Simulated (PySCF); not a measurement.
**C₅H₉N: a tour of settings**

Aim: see how C₅H₉N (`NC1CC=CC1`) answers to the choice of functional, basis, grid and SCF options.

The runs use PySCF 2.14.0, with density-fitted response routines of our own; the level of theory stands in each step. All values are computed, except where a source is named. Atoms count from 0, in the outputs and in this text.

## Step 1: Starting geometry

15 atoms, charge 0, multiplicity 1; geometry from: GFN2-xTB.

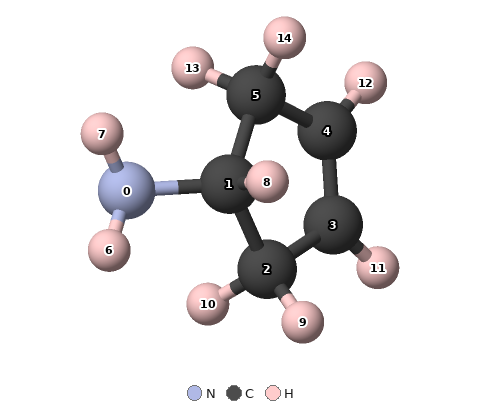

The starting geometry (nitrogen light blue, carbon dark grey, hydrogen pink), atoms numbered; sticks join atoms by distance.

## Step 2: Indirect couplings: PBE0/pcJ-1

What the job is given:

```
{"job": {"kind": "j", "xc": "PBE0", "basis": "pcJ-1", "grid": 3, "scf": {"conv": 1e-07}}, "charge": 0, "multiplicity": 1}
N      1.927367    -0.106404    -0.244361
C      0.646875     0.153187     0.393322
C     -0.188580     1.143094    -0.444927
C     -1.551697     0.525087    -0.488596
C     -1.557079    -0.704059    -0.004946
C     -0.199182    -1.135869     0.455150
H      2.467950     0.749496    -0.312466
H      2.465795    -0.769253     0.303600
H      0.759576     0.557793     1.415642
H     -0.201352     2.145609    -0.014618
H      0.228408     1.211214    -1.453069
H     -2.393930     1.055417    -0.898989
H     -2.404290    -1.366064     0.050086
H      0.215202    -1.877891    -0.232237
H     -0.219476    -1.573365     1.454498
```

With the program's defaults for keys left out, this is: PBE0/pcJ-1 indirect spin-spin coupling, non-relativistic, gas phase.

Started as:

```console
$ OMP_NUM_THREADS=1 python probes_run.py task.json out
```

One launch serves the whole session: the jobs run in the order shown.

The log of the run:

```text
final grid: 172768 points
cycle   1  E = -250.3327798437  dE =  7.524e-01  |g| = 4.532e-01  |ddm| = 3.078e+00
cycle   2  E = -250.3197763547  dE =  1.300e-02  |g| = 5.223e-01  |ddm| = 8.691e-01
cycle   3  E = -250.3831595024  dE = -6.338e-02  |g| = 3.794e-02  |ddm| = 4.794e-01
cycle   4  E = -250.3833557229  dE = -1.962e-04  |g| = 1.924e-02  |ddm| = 4.528e-02
cycle   5  E = -250.3834344104  dE = -7.869e-05  |g| = 5.440e-03  |ddm| = 2.031e-02
cycle   6  E = -250.3834408173  dE = -6.407e-06  |g| = 6.526e-04  |ddm| = 4.924e-03
cycle   7  E = -250.3834408860  dE = -6.872e-08  |g| = 3.527e-04  |ddm| = 8.459e-04
cycle   8  E = -250.3834409127  dE = -2.671e-08  |g| = 4.679e-05  |ddm| = 2.705e-04
converged SCF energy = -250.3834409127

Indirect spin-spin couplings (Hz)
  i      j    bonds     total        FC       PSO       DSO        SD
  0 N    1 C    1     -5.179    -4.378     0.030    -0.091    -0.739
  0 N    2 C    2     -5.747    -5.880     0.116    -0.008     0.024
  0 N    3 C    3     -1.692    -1.730     0.010     0.024     0.004
  0 N    4 C    3     -1.712    -1.750     0.010     0.024     0.004
  0 N    5 C    2     -5.899    -6.034     0.118    -0.008     0.025
  0 N    6 H    1    -61.862   -58.608    -2.801    -0.268    -0.186
  0 N    7 H    1    -61.839   -58.584    -2.802    -0.267    -0.186
  0 N    8 H    2      0.985     0.973    -0.152     0.110     0.055
  0 N    9 H    3     -0.715    -0.720    -0.112     0.103     0.014
  0 N   10 H    3     -4.296    -4.300     0.067    -0.097     0.033
  0 N   11 H    4     -0.165    -0.184    -0.121     0.141    -0.000
  0 N   12 H    4     -0.170    -0.190    -0.121     0.141    -0.000
  0 N   13 H    3     -4.313    -4.320     0.072    -0.098     0.033
  0 N   14 H    3     -0.717    -0.722    -0.111     0.102     0.014
  1 C    2 C    1     36.102    36.255    -0.419     0.265         -
  1 C    3 C    2      3.453     3.622    -0.213     0.044         -
  1 C    4 C    2      3.461     3.631    -0.213     0.044         -
  1 C    5 C    1     36.180    36.334    -0.419     0.265         -
  1 C    6 H    2     -2.598    -2.658     0.340    -0.280         -
  1 C    7 H    2     -2.612    -2.670     0.336    -0.279         -
  1 C    8 H    1    131.028   129.665     0.204     1.159         -
  1 C    9 H    2     -2.657    -2.570    -0.044    -0.042         -
  1 C   10 H    2     -4.980    -5.044     0.063     0.001         -
  1 C   11 H    3      7.411     7.432     0.414    -0.435         -
  1 C   12 H    3      7.422     7.443     0.414    -0.435         -
  1 C   13 H    2     -4.964    -5.028     0.063     0.001         -
  1 C   14 H    2     -2.682    -2.596    -0.044    -0.042         -
  2 C    3 C    1     38.913    39.991    -1.309     0.231         -
  2 C    4 C    2      4.238     4.464    -0.223    -0.003         -
  2 C    5 C    2      2.237     2.474    -0.262     0.026         -
  2 C    6 H    3      0.592     0.615    -0.073     0.049         -
  2 C    7 H    3     11.671    11.705     0.517    -0.551         -
  2 C    8 H    2      0.107     0.204    -0.073    -0.024         -
  2 C    9 H    1    128.284   126.513     0.860     0.910         -
  2 C   10 H    1    127.408   125.750     0.695     0.963         -
  2 C   11 H    2      6.382     6.506     0.170    -0.294         -
  2 C   12 H    3     10.600    10.652     0.477    -0.529         -
  2 C   13 H    3     -1.794    -1.703     0.122    -0.213         -
  2 C   14 H    3      3.584     3.646     0.333    -0.395         -
  3 C    4 C    1     74.167    83.474    -9.514     0.207         -
  3 C    5 C    2      4.233     4.458    -0.222    -0.003         -
  3 C    6 H    4     -0.292    -0.228     0.255    -0.320         -
  3 C    7 H    4      0.659     0.745     0.320    -0.406         -
  3 C    8 H    3      0.690     0.804     0.080    -0.194         -
  3 C    9 H    2     -6.365    -6.278     0.042    -0.130         -
  3 C   10 H    2     -9.172    -9.188     0.091    -0.075         -
  3 C   11 H    1    159.242   158.299     0.099     0.843         -
  3 C   12 H    2      3.087     4.725    -1.105    -0.533         -
  3 C   13 H    3      6.682     6.900     0.094    -0.312         -
  3 C   14 H    3      7.280     7.435     0.284    -0.440         -
  4 C    5 C    1     38.907    39.987    -1.312     0.231         -
  4 C    6 H    4      0.658     0.745     0.318    -0.405         -
  4 C    7 H    4     -0.291    -0.227     0.257    -0.322         -
  4 C    8 H    3      0.694     0.809     0.080    -0.195         -
  4 C    9 H    3      7.275     7.430     0.286    -0.440         -
  4 C   10 H    3      6.669     6.887     0.093    -0.311         -
  4 C   11 H    2      3.103     4.740    -1.104    -0.534         -
  4 C   12 H    1    159.209   158.267     0.098     0.843         -
  4 C   13 H    2     -9.171    -9.186     0.091    -0.075         -
  4 C   14 H    2     -6.379    -6.292     0.043    -0.130         -
  5 C    6 H    3     11.645    11.680     0.516    -0.551         -
  5 C    7 H    3      0.487     0.512    -0.068     0.043         -
  5 C    8 H    2      0.209     0.306    -0.071    -0.025         -
  5 C    9 H    3      3.591     3.654     0.333    -0.395         -
  5 C   10 H    3     -1.798    -1.706     0.121    -0.213         -
  5 C   11 H    3     10.589    10.641     0.478    -0.529         -
  5 C   12 H    2      6.376     6.500     0.171    -0.294         -
  5 C   13 H    1    127.481   125.827     0.691     0.963         -
  5 C   14 H    1    128.296   126.525     0.861     0.910         -
  6 H    7 H    2     -9.265    -9.932     5.051    -4.385         -
  6 H    8 H    3      2.099     2.273     0.517    -0.690         -
  6 H    9 H    4     -0.355    -0.288    -0.167     0.100         -
  6 H   10 H    4     -0.334    -0.294    -0.887     0.847         -
  6 H   12 H    5      0.798     0.897     1.548    -1.647         -
  6 H   13 H    4      0.495     0.571     2.027    -2.103         -
  6 H   14 H    4     -0.467    -0.358     1.877    -1.987         -
  7 H    8 H    3      2.299     2.470     0.484    -0.654         -
  7 H    9 H    4     -0.453    -0.344     1.864    -1.974         -
  7 H   10 H    4      0.486     0.561     2.033    -2.108         -
  7 H   11 H    5      0.796     0.895     1.550    -1.649         -
  7 H   13 H    4     -0.332    -0.288    -0.844     0.801         -
  7 H   14 H    4     -0.352    -0.285    -0.164     0.096         -
  8 H    9 H    3      8.752     8.797    -0.650     0.605         -
  8 H   10 H    3      6.475     6.579     2.225    -2.329         -
  8 H   13 H    3      6.449     6.552     2.226    -2.330         -
  8 H   14 H    3      8.737     8.781    -0.643     0.598         -
  9 H   10 H    2    -17.605   -17.784     2.291    -2.112         -
  9 H   11 H    3      3.569     3.640     0.603    -0.674         -
  9 H   12 H    4     -2.714    -2.587     1.814    -1.942         -
  9 H   13 H    4      4.336     4.444     1.929    -2.036         -
  9 H   14 H    4      0.722     0.831     1.379    -1.488         -
 10 H   11 H    3      3.178     3.254     0.930    -1.007         -
 10 H   12 H    4     -4.235    -4.091     1.662    -1.806         -
 10 H   13 H    4      4.769     4.891     0.256    -0.378         -
 10 H   14 H    4      4.370     4.478     1.928    -2.036         -
 11 H   12 H    3      6.881     7.266     0.700    -1.085         -
 11 H   13 H    4     -4.237    -4.094     1.667    -1.810         -
 11 H   14 H    4     -2.724    -2.597     1.811    -1.939         -
 12 H   13 H    3      3.177     3.253     0.925    -1.002         -
 12 H   14 H    3      3.573     3.644     0.610    -0.681         -
 13 H   14 H    2    -17.654   -17.833     2.290    -2.111         -
```

Run time: 35 s. Hardware: 1 thread of Arm Neoverse V2, shared host; peak memory 1 GiB.

Couplings of 1 Hz or more over one to four bonds, nine at most for each number, with means over like pairs (isotopes 13C, 1H, 15N):

```
   pair  bonds  J (Hz)  Fermi contact (Hz)  dihedral (°)
 C3–H11      1   159.2               158.3             –
  C1–H8      1   131.0               129.7             –
  C2–H9      1   128.3               126.5             –
 C2–H10      1   127.4               125.8             –
  C3–C4      1    74.2                83.5             –
  N0–H6      1   -61.9               -58.6             –
  C2–C3      1    38.9                40.0             –
  C1–C2      1    36.1                36.3             –
  N0–C1      1    -5.2                -4.4             –
 H9–H10      2   -17.6               -17.8             –
  H6–H7      2    -9.3                -9.9             –
 C3–H10      2    -9.2                -9.2             –
 C2–H11      2     6.4                 6.5             –
  C3–H9      2    -6.4                -6.3             –
  N0–C2      2    -5.8                -6.0             –
 C1–H10      2    -5.0                -5.0             –
  C2–C4      2     4.2                 4.5             –
  C1–C3      2     3.5                 3.6             –
 C2–H12      3    10.6                10.6          -178
  H8–H9      3     8.7                 8.8            20
 C1–H11      3     7.4                 7.4           172
 C3–H14      3     7.3                 7.4           131
H11–H12      3     6.9                 7.3             0
 C3–H13      3     6.7                 6.9          -108
 H8–H10      3     6.5                 6.6           140
  C2–H6      3     6.1                 6.1             –
 N0–H10      3    -4.3                -4.3            16
H10–H13      4     4.8                 4.9             –
 H9–H13      4     4.4                 4.5             –
H10–H12      4    -4.2                -4.1             –
 H9–H12      4    -2.7                -2.6             –
```

Means hide unlike values in this fixed geometry: C2–H6 from 0.5 to 11.7 Hz. They hold only if the pairs exchange fast.

The spin-dipole term was solved for some atoms only; pairs without it lack that part.

Quadrupole couplings from the field gradients of the same density:

```
atom  isotope  eQq/h (MHz)     η
  N0      14N       -5.285  0.10
```

## Step 3: TDDFT and polarisability: PBE0/def2-SVPD

The job, as its differences from that of step 2:

```diff
@@ -1,2 +1,2 @@
-{"job": {"kind": "j", "xc": "PBE0", "basis": "pcJ-1", "grid": 3, "scf": {"conv": 1e-07}}, "charge": 0, "multiplicity": 1}
+{"job": {"kind": "uv", "xc": "PBE0", "basis": "def2-SVPD", "nstates": 25, "ntriplets": 0, "tda": true, "scf": {"guess": "vsap", "level_shift": 0.2}}, "charge": 0, "multiplicity": 1}
 N      1.927367    -0.106404    -0.244361
```

Method: TDA PBE0/def2-SVPD, vertical, gas phase, core orbitals frozen in the response.

The log of the run:

```text
final grid: 115384 points
cycle   1  E = -248.7479393700  dE = -1.828e-01  |g| = 2.433e+00  |ddm| = 1.241e+01
cycle   2  E = -249.1622203169  dE = -4.143e-01  |g| = 2.133e+00  |ddm| = 1.100e+01
cycle   3  E = -250.1510253823  dE = -9.888e-01  |g| = 4.628e-01  |ddm| = 4.069e+00
cycle   4  E = -250.2078117057  dE = -5.679e-02  |g| = 1.095e-01  |ddm| = 1.056e+00
cycle   5  E = -250.2111728910  dE = -3.361e-03  |g| = 1.191e-02  |ddm| = 3.104e-01
cycle   6  E = -250.2112397004  dE = -6.681e-05  |g| = 3.530e-03  |ddm| = 8.127e-02
cycle   7  E = -250.2112462803  dE = -6.580e-06  |g| = 1.305e-03  |ddm| = 2.340e-02
cycle   8  E = -250.2112471987  dE = -9.184e-07  |g| = 4.851e-04  |ddm| = 8.771e-03
cycle   9  E = -250.2112473342  dE = -1.355e-07  |g| = 1.203e-04  |ddm| = 3.869e-03
cycle  10  E = -250.2112473508  dE = -1.668e-08  |g| = 5.017e-05  |ddm| = 2.067e-03
cycle  11  E = -250.2112473534  dE = -2.532e-09  |g| = 2.230e-05  |ddm| = 8.846e-04
cycle  12  E = -250.2112473538  dE = -4.160e-10  |g| = 8.367e-06  |ddm| = 4.602e-04
level shift removed, Fock matrix diagonalised once more
converged SCF energy = -250.2112473538

Static polarisability (au): isotropic 65.064, principal 53.208 69.765 72.219

Singlet excitations
state   eV       nm        f      main configurations
  1   6.3591    195.0   0.01183   H-1->L+1 0.78, H->L+1 0.12
  2   6.4601    191.9   0.00238   H-1->L 0.83, H->L 0.16
  3   6.6438    186.6   0.00290   H->L+1 0.75, H->L+2 0.13, H-1->L+1 0.10
  4   7.0524    175.8   0.00577   H->L+2 0.72, H-1->L+2 0.12, H->L+1 0.12
  5   7.2481    171.1   0.01406   H-1->L+2 0.70, H->L+2 0.12, H-1->L+1 0.09
  6   7.3559    168.6   0.15646   H->L 0.45, H->L+3 0.27, H-1->L+3 0.11
  7   7.4416    166.6   0.04584   H-1->L+3 0.75, H->L 0.10
  8   7.4804    165.7   0.08371   H->L+3 0.68, H->L 0.19
  9   7.5997    163.1   0.07035   H-1->L+4 0.81, H->L+4 0.12
 10   7.7364    160.3   0.02408   H->L+4 0.86, H-1->L+4 0.12
 11   8.1384    152.3   0.01710   H->L+6 0.84, H-1->L+6 0.10
 12   8.1455    152.2   0.00104   H->L+5 0.94
 13   8.1748    151.7   0.01802   H-1->L+5 0.80, H-1->L+3 0.09
 14   8.3783    148.0   0.00106   H-2->L 0.62, H-3->L 0.31
 15   8.4221    147.2   0.01036   H-1->L+6 0.83, H->L+6 0.10
 16   8.6671    143.1   0.02638   H->L+7 0.68, H-2->L 0.15, H-1->L+7 0.09
 17   8.7148    142.3   0.00533   H-3->L 0.62, H-2->L 0.22, H->L+7 0.14
 18   8.9230    138.9   0.02017   H-1->L+7 0.84, H->L+7 0.10
 19   8.9831    138.0   0.01606   H-2->L+1 0.96
 20   9.0982    136.3   0.00014   H-1->L+8 0.75, H->L+8 0.14
 21   9.1675    135.2   0.02495   H->L+8 0.76, H-1->L+8 0.14
 22   9.1815    135.0   0.02600   H-1->L+10 0.80
 23   9.2892    133.5   0.00366   H-1->L+9 0.44, H-6->L 0.32, H-4->L 0.14
 24   9.3215    133.0   0.05985   H-1->L+9 0.36, H->L+9 0.22, H-4->L 0.17
 25   9.3726    132.3   0.00690   H->L+9 0.44, H-4->L 0.32
```

Wall time 25 s (1 thread of Arm Neoverse V2, shared host); peak memory 0.71 GiB.

The orbitals next to the gap, with their largest atomic shares:

```
orbital     eV                       atoms
 HOMO−3  -9.68   C5 21 %, C2 21 %, C3 15 %
 HOMO−2  -9.34   C1 24 %, C2 18 %, C5 18 %
 HOMO−1  -6.89    N0 57 %, C1 10 %, H6 5 %
   HOMO  -6.87    C3 28 %, C4 28 %, C5 8 %
   LUMO   0.66    C3 33 %, C4 33 %, C5 6 %
 LUMO+1   0.86   C1 13 %, H8 12 %, H7 12 %
 LUMO+2   1.33  C3 17 %, C4 17 %, H11 10 %
```

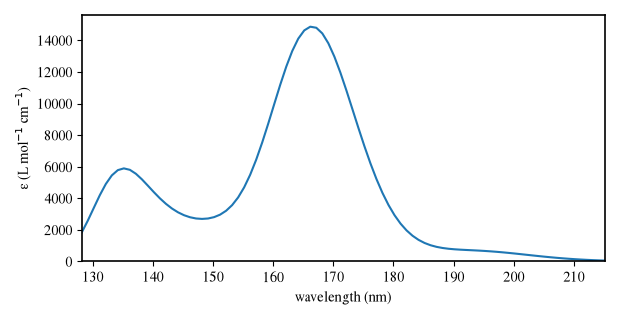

Absorption spectrum: each of the 25 states is a Gaussian band of 0.4 eV half-width at 1/e. Beyond the last state computed it falls off for lack of states.

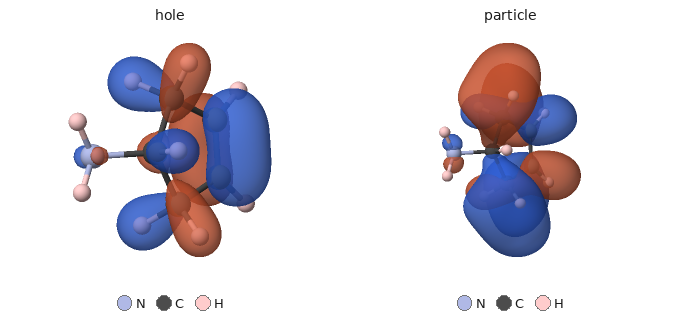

Leading natural transition orbitals of singlet state 6: the electron leaves the hole (left) for the particle orbital (right).

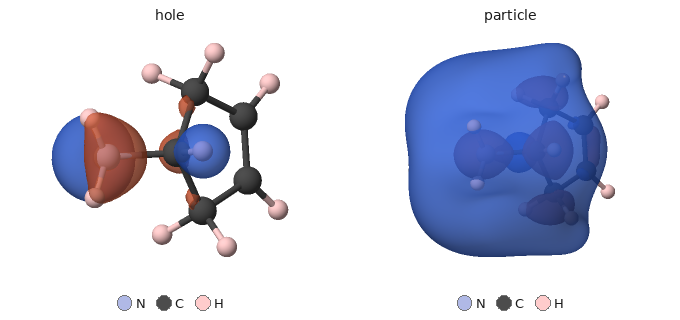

Leading natural transition orbitals of singlet state 1: the electron leaves the hole (left) for the particle orbital (right).

Ground-state properties from the same run:

```
           property  computed
  dipole moment (D)      1.26
polarisability (Å³)      9.64
 HOMO–LUMO gap (eV)      7.54
      −ε(HOMO) (eV)      6.87
```

The fields below are evaluated on a grid from the run's orbitals.

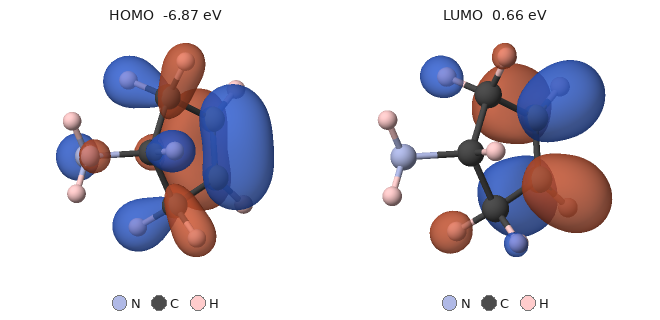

PBE0/def2-SVPD orbitals near the gap, drawn at the value that encloses 70 % of each; the two colours are the two signs.

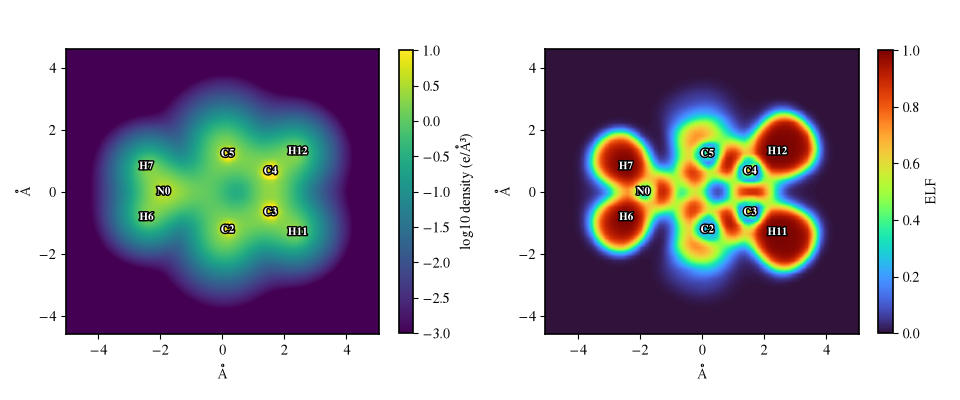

Density (left) and ELF (right) in a plane through or near 9 of the atoms.

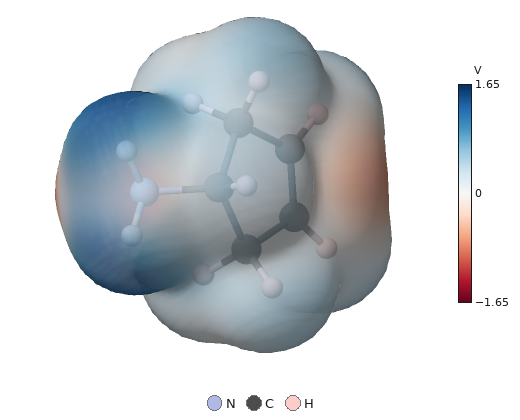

Electrostatic potential on the surface of density 0.002 e/bohr³; red is low, blue high. It runs from -1.65 V near N0 to 1.29 V near H6.

## Step 4: Excited states and response: PBE0/def2-SVP

The job, as its differences from that of step 3:

```diff
@@ -1,2 +1,2 @@
-{"job": {"kind": "uv", "xc": "PBE0", "basis": "def2-SVPD", "nstates": 25, "ntriplets": 0, "tda": true, "scf": {"guess": "vsap", "level_shift": 0.2}}, "charge": 0, "multiplicity": 1}
+{"job": {"kind": "uv", "xc": "PBE0", "basis": "def2-SVP", "nstates": 6, "ntriplets": 0, "tda": false, "scf": {"conv": 0.01, "max_cycle": 100}}, "charge": 0, "multiplicity": 1}
 N      1.927367    -0.106404    -0.244361
```

With the program's defaults for keys left out, this is: TDDFT PBE0/def2-SVP, vertical, gas phase, core orbitals frozen in the response.

The log of the run:

```text
final grid: 115384 points
cycle   1  E = -250.1466337440  dE =  7.454e-01  |g| = 4.188e-01  |ddm| = 3.936e+00
cycle   2  E = -250.1384130956  dE =  8.221e-03  |g| = 4.732e-01  |ddm| = 1.017e+00
cycle   3  E = -250.1926867995  dE = -5.427e-02  |g| = 3.209e-02  |ddm| = 5.697e-01
cycle   4  E = -250.1928573411  dE = -1.705e-04  |g| = 1.606e-02  |ddm| = 5.422e-02
converged SCF energy = -250.1928573411

Static polarisability (au): isotropic 56.559, principal 42.811 60.495 66.370

Singlet excitations
state   eV       nm        f      main configurations
  1   6.2774    197.5   0.00060   H->L 0.99
  2   6.7959    182.4   0.01053   H->L+1 0.93
  3   7.2823    170.3   0.23947   H-1->L 0.94
  4   7.5134    165.0   0.00080   H-1->L+1 0.95
  5   7.9848    155.3   0.03434   H->L+2 0.79, H->L+3 0.12
  6   8.2597    150.1   0.00007   H-1->L+2 0.84
```

Wall time 7.4 s (1 thread of Arm Neoverse V2, shared host); peak memory 0.67 GiB.

A normal end doesn't make this result sound: the SCF threshold of 0.01 Eh is far too loose. Its HOMO lies at -6.52 eV, against -6.87 eV in step 3 (PBE0/def2-SVPD), a different level, so the two don't compare directly.

[end of part 1 of 2]
